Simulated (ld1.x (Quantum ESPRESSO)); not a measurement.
# A TM potential for neodymium, from input to tests

Task: generate the file, and judge it by its errors in other configurations, its logarithmic derivatives, its ghosts and its cutoff.

Method: ld1.x (Quantum ESPRESSO) 7.5, PBE, scalar-relativistic.

**1. The design**

Typed settings, in words:

```
element                        : neodymium (Nd, Z = 60)
type                           : norm-conserving Troullier–Martins (Kleinman–Bylander form)
frozen core                    : [Kr] 4d10
valence charge                 : 14
reference configuration        : 4f4 5s2 5p6 5d0 6s2 6p0
partial waves                  : 5s (bound): rc 2.30 bohr; 5p (bound): rc 1.90 bohr; 5d (bound, empty): rc 4.10 bohr; 4f (bound): rc 0.75 bohr
occupied shells without a wave : 6s
local potential                : the f channel
core correction                : Bessel-smoothed model core, default radius (core density twice the valence density)
```

An earlier all-electron run gives the scale for the radii.

All-electron outer shells of the reference configuration (PBE, scalar-relativistic, ld1.x):

```json
{"shell": "4p", "level (eV)": "-225.97", "outermost node (bohr)": "0.32", "outermost maximum (bohr)": "0.59"}
{"shell": "4d", "level (eV)": "-116.67", "outermost node (bohr)": "0.29", "outermost maximum (bohr)": "0.62"}
{"shell": "5s", "level (eV)": "-40.46", "outermost node (bohr)": "0.72", "outermost maximum (bohr)": "1.32"}
{"shell": "5p", "level (eV)": "-22.09", "outermost node (bohr)": "0.77", "outermost maximum (bohr)": "1.50"}
{"shell": "6s", "level (eV)": "-3.50", "outermost node (bohr)": "1.77", "outermost maximum (bohr)": "3.78"}
{"shell": "5d", "level (eV)": "-1.92", "outermost node (bohr)": "0.88", "outermost maximum (bohr)": "2.24"}
{"shell": "4f", "level (eV)": "-1.75", "outermost node (bohr)": "–", "outermost maximum (bohr)": "0.67"}
{"shell": "6p", "level (eV)": "-1.23", "outermost node (bohr)": "2.14", "outermost maximum (bohr)": "5.04"}
```

**2. Generating the potential**

Nd.in

```
 &input
   title='Nd', zed=60., rel=1, dft='PBE', iswitch=3,
   config='[Xe] 4f4 5d0 6s2 6p0',
   nld=4, rlderiv=4.45, eminld=-5.0, emaxld=5.0, deld=0.02
 /
 &inputp
   pseudotype=2, tm=.true., lloc=3,
   nlcc=.true., new_core_ps=.true.,
   file_pseudopw='Nd.UPF', file_wfcaegen='ae.wfc', file_wfcncgen='nc.wfc', file_beta='beta', file_chi='chi'
 /
4
5S  1  0   2.00   0.00  2.30  2.30  0.0
5P  2  1   6.00   0.00  1.90  1.90  0.0
5D  3  2   0.00   0.00  4.10  4.10  0.0
4F  4  3   4.00   0.00  0.75  0.75  0.0
 &test
   configts(1)='4f4 5s2 5p6 5d0 6s2 6p0'
 /
```

Command:

```sh
$ ld1.x < Nd.in > Nd.out
```

The output, Nd.out (without the banner and most projector matrices):

```text
     Program LD1 v.7.5
     --------------------------- All-electron run ----------------------------

     Nd
     scalar relativistic calculation

     atomic number is 60.00
     dft =PBE   lsd =0 sic =0 latt =0  beta=0.20 tr2=1.0E-14
     Exchange-correlation= PBE
                           (   1   4   3   4   0   0   0)
     mesh =1257 r(mesh) = 100.04854 a.u. xmin = -7.00 dx = 0.01250
     1 Ry =  13.60569312 eV, c = 137.03599908

     n l     nl                  e(Ry)          e(Ha)          e(eV)
     1 0     1S 1( 2.00)     -3190.1189     -1595.0594    -43403.7785
     2 0     2S 1( 2.00)      -515.9784      -257.9892     -7020.2431
     2 1     2P 1( 6.00)      -461.2298      -230.6149     -6275.3515
     3 0     3S 1( 2.00)      -111.9436       -55.9718     -1523.0700
     3 1     3P 1( 6.00)       -94.6801       -47.3401     -1288.1884
     4 0     4S 1( 2.00)       -22.2614       -11.1307      -302.8824
     4 1     4P 1( 6.00)       -16.6084        -8.3042      -225.9694
     3 2     3D 1(10.00)       -70.7413       -35.3706      -962.4844
     5 0     5S 1( 2.00)        -2.9740        -1.4870       -40.4628
     5 1     5P 1( 6.00)        -1.6235        -0.8117       -22.0885
     4 2     4D 1(10.00)        -8.5754        -4.2877      -116.6739
     4 3     4F 1( 4.00)        -0.1287        -0.0644        -1.7511
     5 2     5D 1( 0.00)        -0.1409        -0.0705        -1.9173
     6 0     6S 1( 2.00)        -0.2574        -0.1287        -3.5017
     6 1     6P 1( 0.00)        -0.0905        -0.0453        -1.2318

     final scf error:  2.1E-15 reached in  33 iterations

     Etot =  -19247.976098 Ry,   -9623.988049 Ha, -261882.056035 eV

     Ekin =   20487.125564 Ry,   10243.562782 Ha,  278741.543394 eV
     Encl =  -46749.361189 Ry,  -23374.680594 Ha, -636057.462031 eV
     Eh   =    7458.516287 Ry,    3729.258143 Ha,  101478.283748 eV
     Exc  =    -444.256760 Ry,    -222.128380 Ha,   -6044.421145 eV

     normalization and overlap integrals

     s(1S/1S) =  1.000000  <r> =   0.0236  <r2> =    0.0008  r(max) =   0.0151
     s(2S/2S) =  1.000000  <r> =   0.1010  <r2> =    0.0120  r(max) =   0.0857
     s(2P/2P) =  1.000000  <r> =   0.0888  <r2> =    0.0096  r(max) =   0.0693
     s(3S/3S) =  1.000000  <r> =   0.2663  <r2> =    0.0810  r(max) =   0.2449
     s(3P/3P) =  1.000000  <r> =   0.2645  <r2> =    0.0811  r(max) =   0.2389
     s(4S/4S) =  1.000000  <r> =   0.6073  <r2> =    0.4161  r(max) =   0.5659
     s(4P/4P) =  1.000000  <r> =   0.6431  <r2> =    0.4703  r(max) =   0.5875
     s(3D/3D) =  1.000000  <r> =   0.2417  <r2> =    0.0688  r(max) =   0.1956
     s(5S/5S) =  1.000000  <r> =   1.4729  <r2> =    2.4409  r(max) =   1.3240
     s(5P/5P) =  1.000000  <r> =   1.7289  <r2> =    3.3995  r(max) =   1.5003
     s(4D/4D) =  1.000000  <r> =   0.7070  <r2> =    0.5802  r(max) =   0.6176
     s(4F/4F) =  1.000001  <r> =   1.1296  <r2> =    1.8440  r(max) =   0.6657
     s(5D/5D) =  1.000000  <r> =   3.3226  <r2> =   13.7749  r(max) =   2.2382
     s(6S/6S) =  1.000000  <r> =   4.4360  <r2> =   22.3352  r(max) =   3.7835
     s(6P/6P) =  1.000000  <r> =   6.1391  <r2> =   43.2793  r(max) =   5.0438

     ------------------------ End of All-electron run ------------------------

     --------------------- Generating NC pseudopotential ---------------------

      Generating local pot.: lloc=3, matching radius rcloc =   0.7500

      Computing core charge for nlcc:

       r > 0.99 : true rho core
      Core charge pseudized with two Bessel functions
      Integrated core pseudo-charge :  25.39

      Wfc   5S  rcut= 2.295  Using Troullier-Martins method

      Wfc   5P  rcut= 1.879  Using Troullier-Martins method

      Wfc   5D  rcut= 4.078  Using Troullier-Martins method

     ------------------- End of pseudopotential generation -------------------

     [... the all-electron block is printed once more ...]


     Computing logarithmic derivative in   4.42347

       Warning: n=3, l=1 expected 1 nodes, found 2
       Setting wfc to zero for this iteration
       (This warning will only be printed once per wavefunction)

     Computing logarithmic derivative in   4.42347
     Computing the partial wave expansion
     R is outside the sphere for l=    0 j= 0.00
     R is outside the sphere for l=    1 j= 0.00
     R is outside the sphere for l=    2 j= 0.00
       no projector for channel:   3

     ---------------------- Testing the pseudopotential ----------------------

     Nd
     scalar relativistic calculation

     atomic number is 60.00   valence charge is 14.00
     dft =PBE   lsd =0 sic =0 latt =0  beta=0.20 tr2=1.0E-14
     mesh =1257 r(mesh) = 100.04854 xmin = -7.00 dx = 0.01250

     n l     nl             e AE (Ry)        e PS (Ry)    De AE-PS (Ry)
     4 3     4F   1( 4.00)       -0.12871       -0.12791       -0.00080
     1 0     5S   1( 2.00)       -2.97396       -2.97396       -0.00000
     2 1     5P   1( 6.00)       -1.62347       -1.62348        0.00001
     3 2     5D   1( 0.00)       -0.14092       -0.14092        0.00000
     2 0     6S   1( 2.00)       -0.25737       -0.26648        0.00912  !
     3 1     6P   1( 0.00)       -0.09054       -0.09054        0.00000

     eps = 2.9E-15  iter = 27

     Etot =  -19247.976098 Ry,   -9623.988049 Ha, -261882.056035 eV
     Etotps =  -189.225846 Ry,     -94.612923 Ha,   -2574.548789 eV

     Ekin =     119.461690 Ry,      59.730845 Ha,    1625.359097 eV
     Encl =    -342.425693 Ry,    -171.212847 Ha,   -4658.938900 eV
     Ehrt =     101.409092 Ry,      50.704546 Ha,    1379.740992 eV
     Ecxc =     -95.039161 Ry,     -47.519580 Ha,   -1293.073657 eV
     (Ecc =     -73.594274 Ry,     -36.797137 Ha,   -1001.301105 eV)
     Epseu=      27.368226 Ry,      13.684113 Ha,     372.363678 eV

     ---------------------- End of pseudopotential test ----------------------
```

Wall time 4.2 s (1 thread, shared host). (Generation and the later configuration tests together.)

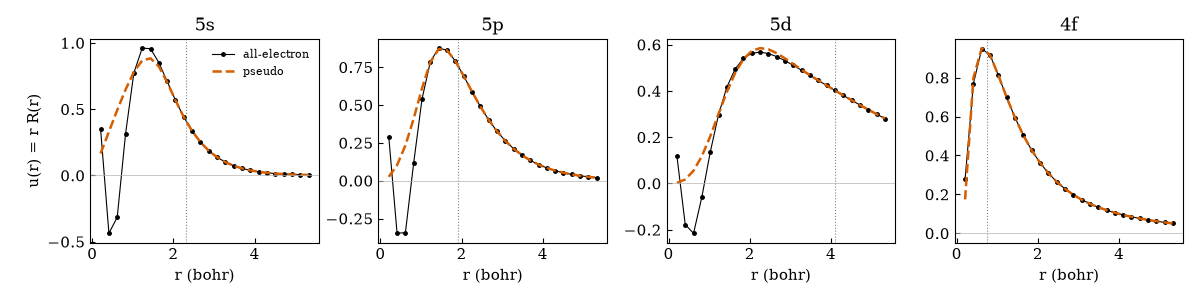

All-electron and pseudo partial waves (5s, 5p, 5d, 4f), with the matching radii dotted. The curves join 26 sampled radii, too few to resolve the innermost nodes.

**3. Configuration tests**

Nd.test.in

```
 &input
   title='Nd', zed=60., rel=1, dft='PBE', iswitch=2,
   config='[Xe] 4f4 5d0 6s2 6p0'
 /
 &test
   file_pseudo='Nd.UPF', nconf=8,
   configts(1)='4f4 5s2 5p6 5d0 6s2 6p0',
   configts(2)='4f4 5s2 5p6 5d0 6s1 6p0',
   configts(3)='4f4 5s2 5p6 5d0 6s0 6p0',
   configts(4)='4f3 5s2 5p6 5d0 6s0 6p0',
   configts(5)='4f4 5s2 5p6 5d1 6s0 6p0',
   configts(6)='4f4 5s2 5p6 5d0 6s1.5 6p0',
   configts(7)='4f4 5s1 5p6 5d0 6s2 6p0',
   configts(8)='4f2 5s2 5p6 5d0 6s0 6p0'
 /
```

Command:

```sh
$ ld1.x < Nd.test.in > Nd.test.out
```

Nd.test.out, the pseudopotential blocks, each with the warnings that came before it:

```text
     Warning: n=3, l=1 expected 1 nodes, found 2
     ---------------------- Testing the pseudopotential ----------------------

     Nd
     scalar relativistic calculation

     atomic number is 60.00   valence charge is 14.00
     dft =PBE   lsd =0 sic =0 latt =0  beta=0.20 tr2=1.0E-14
     mesh =1257 r(mesh) = 100.04854 xmin = -7.00 dx = 0.01250

     n l     nl             e AE (Ry)        e PS (Ry)    De AE-PS (Ry)
     4 3     4F   1( 4.00)       -0.12871       -0.12791       -0.00080
     1 0     5S   1( 2.00)       -2.97396       -2.97396       -0.00000
     2 1     5P   1( 6.00)       -1.62347       -1.62348        0.00001
     3 2     5D   1( 0.00)       -0.14092       -0.14092       -0.00000
     2 0     6S   1( 2.00)       -0.25737       -0.26648        0.00912  !
     3 1     6P   1( 0.00)       -0.09054       -0.09054        0.00000

     eps = 6.0E-15  iter = 22

     Etot =  -19247.976098 Ry,   -9623.988049 Ha, -261882.056035 eV
     Etotps =  -189.225844 Ry,     -94.612922 Ha,   -2574.548762 eV

     Ekin =     119.461695 Ry,      59.730848 Ha,    1625.359169 eV
     Encl =    -342.425696 Ry,    -171.212848 Ha,   -4658.938937 eV
     Ehrt =     101.409092 Ry,      50.704546 Ha,    1379.740985 eV
     Ecxc =     -95.039161 Ry,     -47.519580 Ha,   -1293.073659 eV
     (Ecc =     -73.594274 Ry,     -36.797137 Ha,   -1001.301105 eV)
     Epseu=      27.368226 Ry,      13.684113 Ha,     372.363680 eV

     ---------------------- End of pseudopotential test ----------------------

     ---------------------- Testing the pseudopotential ----------------------

     Nd
     [...]
     n l     nl             e AE (Ry)        e PS (Ry)    De AE-PS (Ry)
     4 3     4F   1( 4.00)       -0.56207       -0.57804        0.01597  !
     1 0     5S   1( 2.00)       -3.41257       -3.42788        0.01531  !
     2 1     5P   1( 6.00)       -2.06109       -2.07607        0.01497  !
     3 2     5D   1( 0.00)       -0.53759       -0.55477        0.01718  !
     2 0     6S   1( 1.00)       -0.60255       -0.63936        0.03681  !
     3 1     6P   1( 0.00)       -0.38499       -0.38499        0.00000

     eps = 6.8E-15  iter = 12

     Etot =  -19247.549946 Ry,   -9623.774973 Ha, -261876.257938 eV
     Etotps =  -188.777358 Ry,     -94.388679 Ha,   -2568.446802 eV
     dEtot_ae =       0.426152 Ry
     dEtot_ps =       0.448486 Ry,   Delta E=      -0.022334 Ry

     [...]
     ---------------------- End of pseudopotential test ----------------------

     ---------------------- Testing the pseudopotential ----------------------

     Nd
     [...]
     n l     nl             e AE (Ry)        e PS (Ry)    De AE-PS (Ry)
     4 3     4F   1( 4.00)       -1.07123       -1.10322        0.03199  !
     1 0     5S   1( 2.00)       -3.92700       -3.95557        0.02856  !
     2 1     5P   1( 6.00)       -2.57111       -2.59928        0.02817  !
     3 2     5D   1( 0.00)       -0.99726       -1.03025        0.03299  !
     2 0     6S   1( 0.00)       -0.98448       -1.05572        0.07125  !
     3 1     6P   1( 0.00)       -0.70745       -0.70745        0.00000

     eps = 2.0E-16  iter = 10

     Etot =  -19246.757139 Ry,   -9623.378569 Ha, -261865.471244 eV
     Etotps =  -187.932754 Ry,     -93.966377 Ha,   -2556.955378 eV
     dEtot_ae =       1.218960 Ry
     dEtot_ps =       1.293090 Ry,   Delta E=      -0.074130 Ry

     [...]
     ---------------------- End of pseudopotential test ----------------------

     BEWARE! Errors in PS-KS equations
     Warning: n=1, l=0 expected 0 nodes, found 1
     Warning: n=2, l=0 expected 1 nodes, found 4
     Warning: n=2, l=1 expected 0 nodes, found 1
     ---------------------- Testing the pseudopotential ----------------------

     Nd
     [...]
     n l     nl             e AE (Ry)        e PS (Ry)    De AE-PS (Ry)
     4 3     4F   1( 3.00)       -2.26253       -0.00000       -2.26253  !
     1 0     5S   1( 2.00)       -4.95712       -2.35457       -2.60254  !
     2 1     5P   1( 6.00)       -3.53154       -1.09649       -2.43505  !
     3 2     5D   1( 0.00)       -1.77290       -1.77290        0.00000
     2 0     6S   1( 0.00)       -1.56798       -1.56798        0.00000
     3 1     6P   1( 0.00)       -1.21126       -1.21126        0.00000

     eps = 5.4E-15  iter = 74

     Etot =  -19245.107187 Ry,   -9622.553593 Ha, -261843.022501 eV
     Etotps =   -88.964146 Ry,     -44.482073 Ha,   -1210.418873 eV
     dEtot_ae =       2.868912 Ry
     dEtot_ps =     100.261697 Ry,   Delta E=     -97.392786 Ry

     [...]
     ---------------------- End of pseudopotential test ----------------------

     ---------------------- Testing the pseudopotential ----------------------

     Nd
     [...]
     n l     nl             e AE (Ry)        e PS (Ry)    De AE-PS (Ry)
     4 3     4F   1( 4.00)       -0.43458       -0.47538        0.04081  !
     1 0     5S   1( 2.00)       -3.27773       -3.31282        0.03509  !
     2 1     5P   1( 6.00)       -1.93466       -1.96429        0.02963  !
     3 2     5D   1( 1.00)       -0.45042       -0.48128        0.03086  !
     2 0     6S   1( 0.00)       -0.54293       -0.59184        0.04892  !
     3 1     6P   1( 0.00)       -0.34061       -0.34061        0.00000

     eps = 5.6E-15  iter = 14

     Etot =  -19247.470954 Ry,   -9623.735477 Ha, -261875.183200 eV
     Etotps =  -188.679264 Ry,     -94.339632 Ha,   -2567.112163 eV
     dEtot_ae =       0.505144 Ry
     dEtot_ps =       0.546580 Ry,   Delta E=      -0.041436 Ry

     [...]
     ---------------------- End of pseudopotential test ----------------------

     ---------------------- Testing the pseudopotential ----------------------

     Nd
     [...]
     n l     nl             e AE (Ry)        e PS (Ry)    De AE-PS (Ry)
     4 3     4F   1( 4.00)       -0.33488       -0.34224        0.00736  !
     1 0     5S   1( 2.00)       -3.18268       -3.19029        0.00760  !
     2 1     5P   1( 6.00)       -1.83202       -1.83949        0.00747  !
     3 2     5D   1( 0.00)       -0.33034       -0.33872        0.00838  !
     2 0     6S   1( 1.50)       -0.42454       -0.44628        0.02174  !
     3 1     6P   1( 0.00)       -0.23197       -0.23197        0.00000

     eps = 3.5E-15  iter = 17

     Etot =  -19247.806210 Ry,   -9623.903105 Ha, -261879.744587 eV
     Etotps =  -189.048274 Ry,     -94.524137 Ha,   -2572.132807 eV
     dEtot_ae =       0.169888 Ry
     dEtot_ps =       0.177569 Ry,   Delta E=      -0.007681 Ry

     [...]
     ---------------------- End of pseudopotential test ----------------------

     ---------------------- Testing the pseudopotential ----------------------

     Nd
     [...]
     n l     nl             e AE (Ry)        e PS (Ry)    De AE-PS (Ry)
     4 3     4F   1( 4.00)       -0.95437       -0.95825        0.00387
     1 0     5S   1( 1.00)       -3.77188       -3.77389        0.00202
     2 1     5P   1( 6.00)       -2.38039       -2.37932       -0.00106
     3 2     5D   1( 0.00)       -0.73592       -0.72857       -0.00735  !
     2 0     6S   1( 2.00)       -0.71148       -0.73490        0.02342  !
     3 1     6P   1( 0.00)       -0.45616       -0.45616        0.00000

     eps = 6.2E-15  iter = 18

     Etot =  -19244.616987 Ry,   -9622.308493 Ha, -261836.352992 eV
     Etotps =  -185.863519 Ry,     -92.931759 Ha,   -2528.801997 eV
     dEtot_ae =       3.359112 Ry
     dEtot_ps =       3.362325 Ry,   Delta E=      -0.003213 Ry

     [...]
     ---------------------- End of pseudopotential test ----------------------

     BEWARE! Errors in PS-KS equations
     ---------------------- Testing the pseudopotential ----------------------

     Nd
     [...]
     n l     nl             e AE (Ry)        e PS (Ry)    De AE-PS (Ry)
     4 3     4F   1( 2.00)       -3.65761       -5.02130        1.36369  !
     1 0     5S   1( 2.00)       -6.10296       -7.63177        1.52881  !
     2 1     5P   1( 6.00)       -4.59840       -4.59840        0.00000
     3 2     5D   1( 0.00)       -2.66043       -2.66043        0.00000
     2 0     6S   1( 0.00)       -2.22869       -2.22869        0.00000
     3 1     6P   1( 0.00)       -1.79880       -1.79880        0.00000

     eps = 9.2E-27  iter =  6

     Etot =  -19242.158684 Ry,   -9621.079342 Ha, -261802.906073 eV
     Etotps =  -126.490828 Ry,     -63.245414 Ha,   -1720.995389 eV
     dEtot_ae =       5.817415 Ry
     dEtot_ps =      62.735016 Ry,   Delta E=     -56.917601 Ry

     [...]
     ---------------------- End of pseudopotential test ----------------------
```

2 tests gave no usable energy difference (4f3 5s2 5p6 5d0 6s0 6p0; 4f2 5s2 5p6 5d0 6s0 6p0).

Excitation and ionisation energies from 4f4 5s2 5p6 5d0 6s2 6p0, with the error of the potential.

```csv
valence configuration,charge,ΔE all-electron (eV),error AE − PS (meV)
4f4 5s2 5p6 5d0 6s1 6p0,+1,5.798,-304
4f4 5s2 5p6 5d0 6s0 6p0,+2,16.585,-1009
4f4 5s2 5p6 5d1 6s0 6p0,+1,6.873,-564
4f4 5s2 5p6 5d0 6s1.5 6p0,+0.5,2.311,-105
4f4 5s1 5p6 5d0 6s2 6p0,+1,45.703,-44
```

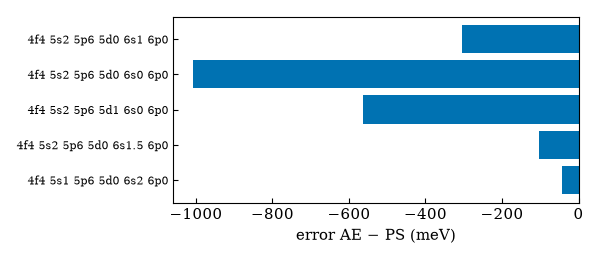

Error of the potential in each test configuration.

**4. Logarithmic derivatives**

Taken from the files of the generation run. The phase is arctan(r·u′/u) with u = r·R, unwrapped, with energies in Ry. A pole is an energy at which the radial function vanishes at the test radius. The pseudo phase is shifted by a multiple of π to meet the all-electron one at the reference energy. Levels narrower than the energy grid can be missing from the poles. The last column is the largest difference on the grid between −1 and +1 Ry.

```tsv
channel	radius (bohr)	reference (Ry)	poles AE	poles PS	window around the reference with phases within 0.05 rad (Ry)	largest difference near zero (rad)
s	4.42	-2.97	-2.97, 0.36, 3.43	-2.97, 0.31, 3.12	below -0.4	0.114
p	4.42	-1.62	-1.61, 0.96, 4.23	-1.61, 0.86, 2.33, 4.81	below -0.1	0.060
d	4.42	-0.14	0.04, 2.14	0.04, 2.27	below 0.7	0.154
f	4.42	-0.13	-0.13, 1.54, 4.02	-0.12, 1.54, 4.02	the whole range	0.001
```

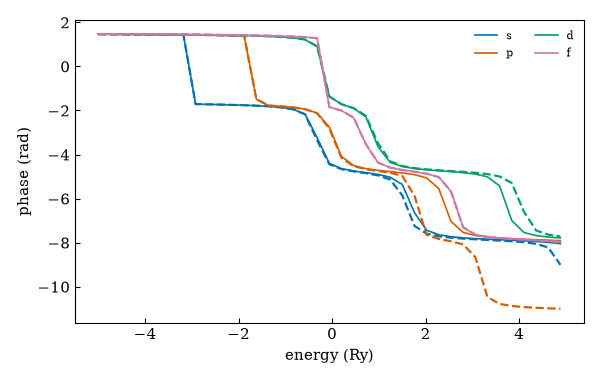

All-electron (solid) and pseudo (dashed) phases against energy.

**5. Plane-wave convergence, by spherical Bessel functions**

A separate test, outside the generator: the pseudo-atom's Hamiltonian at the reference potential is diagonalised in spherical Bessel functions j_l(qr) that vanish at 20 bohr, with q² up to the cutoff.

All-electron valence levels (Ry): 5s -2.9740, 6s -0.2574, 5p -1.6235, 6p -0.0905, 5d -0.1409, 4f -0.1287. The lowest levels of each channel (Ry) by cutoff; the last column sums, over occupied levels, occupation times the distance from the level at 400 Ry. A positive value at high cutoff is not a bound level.

```tsv
cutoff (Ry)	s #1	s #2	s #3	p #1	p #2	p #3	d #1	d #2	f #1	Σ f·Δε (mRy)
8	-2.9890	-0.4758	-0.0479	-1.5933	-0.0902	0.0459	-0.1338	0.0445	0.0889	1479.4
25	-20.8273	-2.9708	-0.2670	-1.6196	-0.1228	0.0229	-0.1409	0.0436	0.0888	880.0
50	-51.8852	-2.9739	-0.2802	-20.3871	-1.6230	-0.0909	-0.1409	0.0436	0.0888	879.9
100	-75.7804	-2.9740	-2.1048	-47.2769	-1.6235	-0.0914	-10.9415	-0.1409	0.0888	912.8
180	-85.9251	-9.9303	-2.9740	-60.6121	-1.6235	-0.0920	-22.3483	-0.1409	0.0886	856.4
400	-87.3525	-14.0220	-2.9740	-63.6246	-1.6235	-0.0930	-26.4687	-0.1409	-0.1235	0.0
```

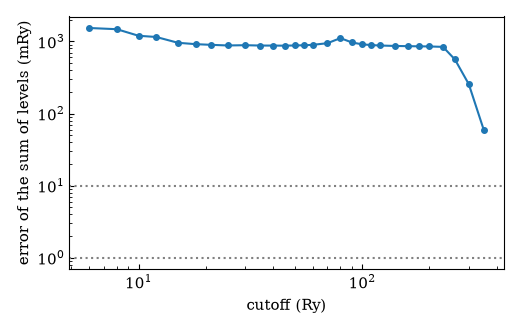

Occupation-weighted error of the valence levels against the cutoff; the dotted lines mark 10 and 1 mRy.

The sum stays within 10 mRy only somewhere over 300 Ry and within 1 mRy only somewhere over 300 Ry. The sum leaves out empty levels, which can need more. Ghost test: ghost states, bound below the all-electron valence or empty levels of the same l: s at -1188.5 eV, p at -865.7 eV, d at -360.1 eV, s at -190.8 eV.

**6. What came out**

```
                                                quantity                                                                value
               cutoffs for 10 and 1 mRy, occupied levels                                          over 300 Ry and over 300 Ry
                                            bound ghosts  s at -1188.49 eV, p at -865.66 eV, d at -360.12 eV, s at -190.78 eV
                       largest miss of a reference level                                                         124 meV (6s)
                            largest test error (AE − PS)            -1009 meV, for 4f4 5s2 5p6 5d0 6s0 6p0 (2 tests unsolved)
largest phase difference near zero energy, channels read                                                            0.154 rad
```

**Reading.** It has a bound ghost (s, p, d), a state that the atom doesn't have, and that rules the file out. Already in the reference configuration the 6s level is off by 124 meV; it has no partial wave or projector of its own. By total energies transferability is poor: the largest error is 1009 meV on 16.6 eV, for 4f4 5s2 5p6 5d0 6s0 6p0. Of the tests 2 gave no usable energy difference, which is a warning in itself. It counts as very hard, with over 300 Ry needed at the looser tolerance. The slowest occupied level is 4f: taken alone it needs over 300 Ry to come within 1 mRy, against 260 Ry for 6s. Of the channels read, d scatters worst near zero energy, by up to 0.15 rad.
